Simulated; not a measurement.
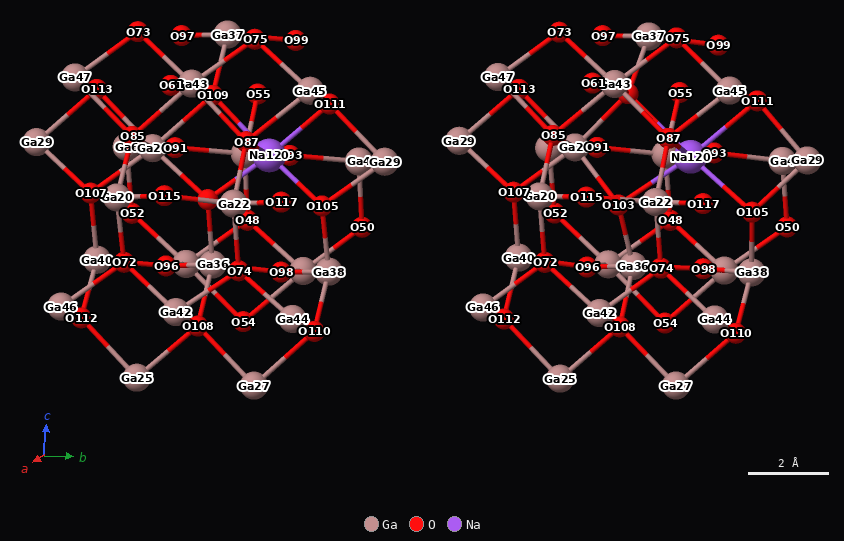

Two geometries of a defect cell of composition Ga47O72Na, drawn at one scale. One is the start of a relaxation, the other its converged end. The picture is a ball-and-stick view of the atoms within 5.0 Å of the atom that moves most (axes of the cell of the calculation (origin shifted)), seen slightly off an axis.

Method: DFT, PBEsol, PAW, plane waves. Settings: plane-wave cutoff 420 eV; k-point mesh 1 × 1 × 1; mesh shifted by (0.25, 0.25, 0.25); collinear spin; atoms relaxed in a fixed cell; force threshold 0.03 eV/Å; at most 80 steps.

Which geometry has the lower energy?

The right one is the relaxed one. The largest moves, 0.33 Å, are those of O atoms. By element the largest moves are O 0.33 Å, Ga 0.07 Å, Na 0.04 Å. The lattice vectors keep their values. Near-neighbour distances that change, for instance: Na–O 1.911 → 2.199 Å, Na–O 1.934 → 2.203 Å, Na–O 2.064 → 2.272 Å, Na–O 2.002 → 2.196 Å. Among the angles between lasting bonds that change: O–Ga–O 80.3° → 92.9°, Ga–O–Na 122.6° → 110.8°, Ga–O–Na 122.4° → 110.9°. After 5 geometry steps the energy has fallen by 2.744 eV per cell of the calculation. The largest force component goes from 2.7 to 0.017 eV/Å. Cost: 27 s on 1 × NVIDIA H100 80GB HBM3 with 4 threads of AMD EPYC 7R13 Processor, peak memory 1.6 GiB.
